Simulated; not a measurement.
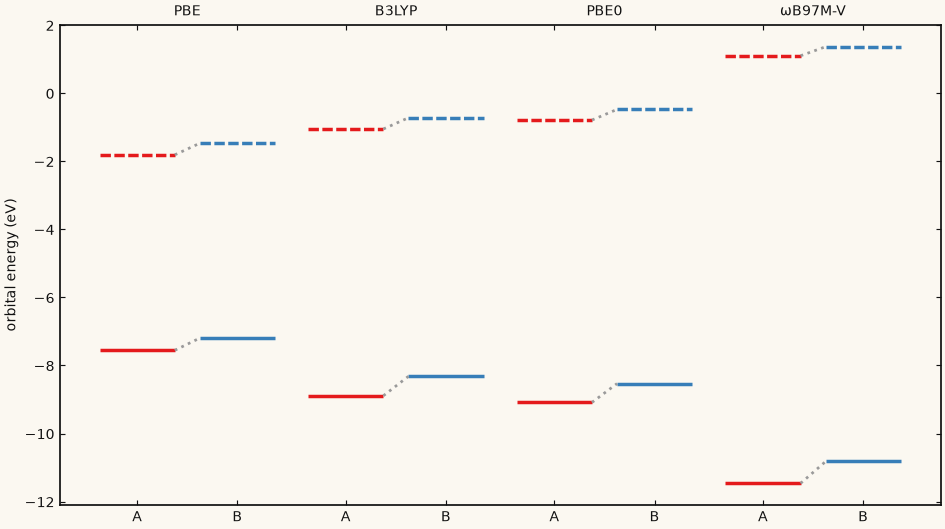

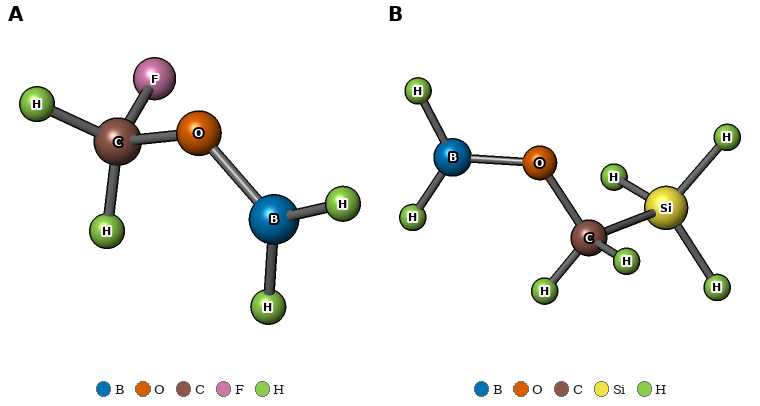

One change: A, CH₄BFO (SMILES BOCF), becomes B, CH₇BOSi (SMILES BOC[SiH3]). F on C is replaced by SiH₃. HOMO (solid) and LUMO (dashed) computed in def2-TZVPP at PBE0-D4/def2-TZVP geometries, both minima by their frequencies, gas phase. Empty levels above zero depend strongly on the basis.

What does the change do to HOMO and LUMO?

Answer. PBE: the HOMO rises by 0.36 eV, the LUMO rises by 0.34 eV, and the separation goes from 5.74 to 5.73 eV. B3LYP: the HOMO rises by 0.57 eV, the LUMO rises by 0.33 eV, and the separation goes from 7.84 to 7.60 eV. PBE0: the HOMO rises by 0.55 eV, the LUMO rises by 0.31 eV, and the separation goes from 8.30 to 8.06 eV. ωB97M-V: the HOMO rises by 0.64 eV, the LUMO rises by 0.26 eV, and the separation goes from 12.57 to 12.19 eV.

Do the functionals agree on the effect?

Answer. They agree on the direction for both levels; the HOMO shift lies between 0.36 and 0.64 eV and the LUMO shift between 0.26 and 0.34 eV, while the separations themselves differ by up to 6.8 eV between functionals.

Known limits of this run: one conformer of each flexible molecule.
